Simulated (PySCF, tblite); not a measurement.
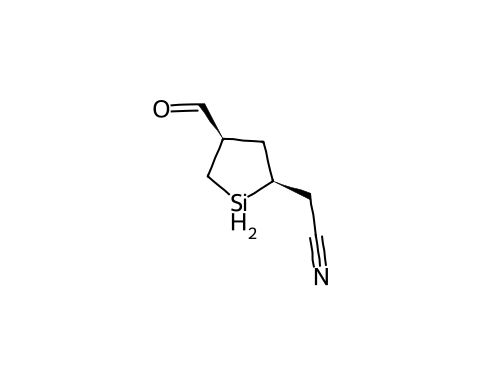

A structural formula.

Give its SMILES.

N#CC[C@@H]1C[C@H](C=O)C[SiH2]1

What is the molecular formula?

C7H11NOSi.

An optimisation with GFN2-xTB gave a structure of which point group?

C1.

More results for the same structure follow; atom numbers are the same in all pictures, views and colours differ. The geometry was computed by an optimisation with GFN2-xTB. A GFN2-xTB frequency run at this geometry shows a minimum.

## Geometry

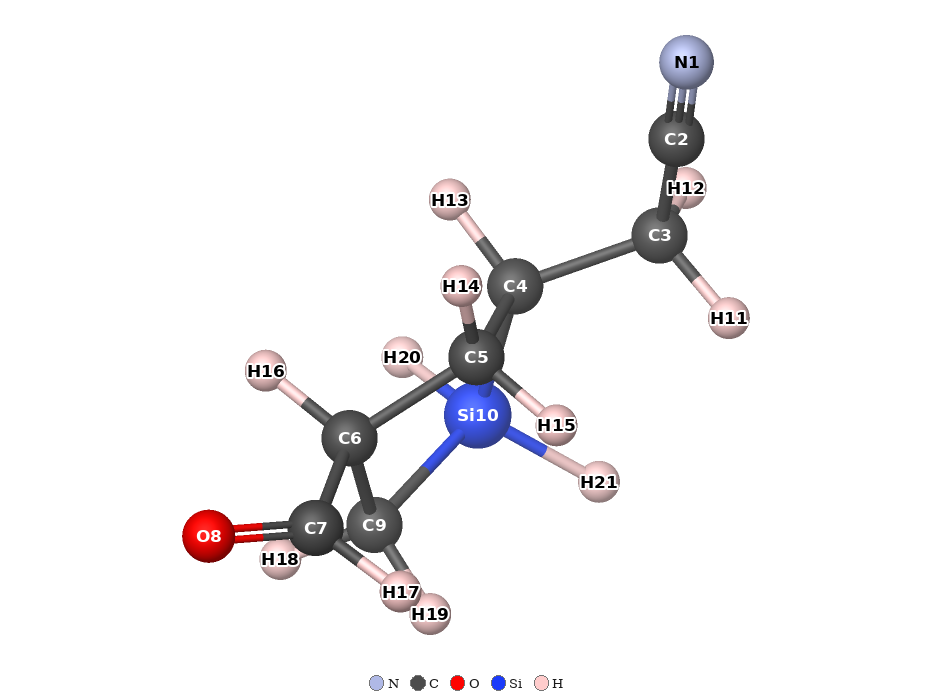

Numbered structure. A GFN2-xTB frequency run at this geometry shows a minimum.

Give these bond angles: N1–C2–C3, C2–C3–H11, C2–C3–H12, C3–C4–Si10, C5–C6–H16, C6–C5–H14, C6–C7–O8, C7–C6–C9, O8–C7–H17, C9–C6–H16, C9–Si10–H21, Si10–C9–H19.

```json
{"angle": "N1–C2–C3", "degrees": "178.3"}
{"angle": "C2–C3–H11", "degrees": "108.5"}
{"angle": "C2–C3–H12", "degrees": "108.4"}
{"angle": "C3–C4–Si10", "degrees": "115.2"}
{"angle": "C5–C6–H16", "degrees": "109.8"}
{"angle": "C6–C5–H14", "degrees": "111.1"}
{"angle": "C6–C7–O8", "degrees": "125.8"}
{"angle": "C7–C6–C9", "degrees": "108.7"}
{"angle": "O8–C7–H17", "degrees": "121.1"}
{"angle": "C9–C6–H16", "degrees": "109.6"}
{"angle": "C9–Si10–H21", "degrees": "112.5"}
{"angle": "Si10–C9–H19", "degrees": "110.7"}
```

## NMR shielding

The questions are on isotropic NMR shieldings of the H atoms. A GFN2-xTB frequency run at this geometry shows a minimum. Level of theory: GIAO PBE0/pcSseg-1 NMR shielding, non-relativistic, gas phase (PySCF 2.14.0).

Give the isotropic NMR shieldings of the H atoms atom by atom.

```tsv
atom	σ (ppm)
H11	29.67
H12	29.07
H13	30.07
H14	29.09
H15	30.63
H16	29.50
H17	22.09
H18	30.72
H19	30.77
H20	27.32
H21	27.65
```

## Electronic properties

A GFN2-xTB frequency run at this geometry shows a minimum. Level of theory: PBE0/pcSseg-1, gas phase (PySCF 2.14.0).

Give the HOMO–LUMO gap at this level.

6.59 eV.

Estimate the dipole moment.

5.02 D.

What is the HOMO energy (Kohn–Sham orbital)?

−7.48 eV.

## Ring current

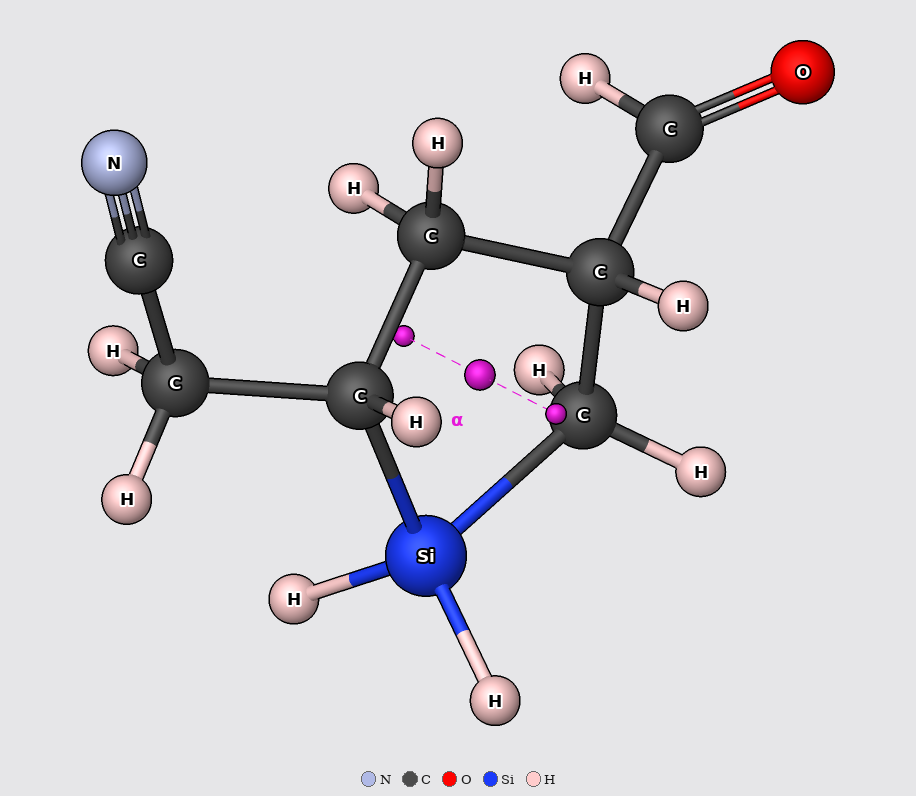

The small points mark where nucleus-independent chemical shifts (NICS) were computed: at the centre of each lettered ring and 1 Å above and below it. A GFN2-xTB frequency run at this geometry shows a minimum. Level of theory: GIAO PBE0/pcSseg-1 NMR shielding, non-relativistic, gas phase (PySCF 2.14.0).

Give NICS(0), NICS(1) and the out-of-plane component NICS(1)zz for each ring (means of the two sides).

| ring | members | NICS(0) | NICS(1) | NICS(1)zz |
| --- | --- | --- | --- | --- |
| α | C4Si | −5.2 | −4.0 | −1.7 |

Values in ppm.

What do the values say about the ring currents?

Ring α: weak, as in a non-aromatic ring. NICS is one index among several.

The geometry is semi-empirical. Around Si such bond lengths and angles can be off by a tenth of an ångström or more and by several degrees, and values that hang on the shape move with them.

Wall time with 21 atoms in the input: PBE0/pcSseg-1 NMR shielding in PySCF, 53 s, on one thread of Arm Neoverse V2. Time covers all that its run computed. The hosts were shared with other jobs, which can slow a run.
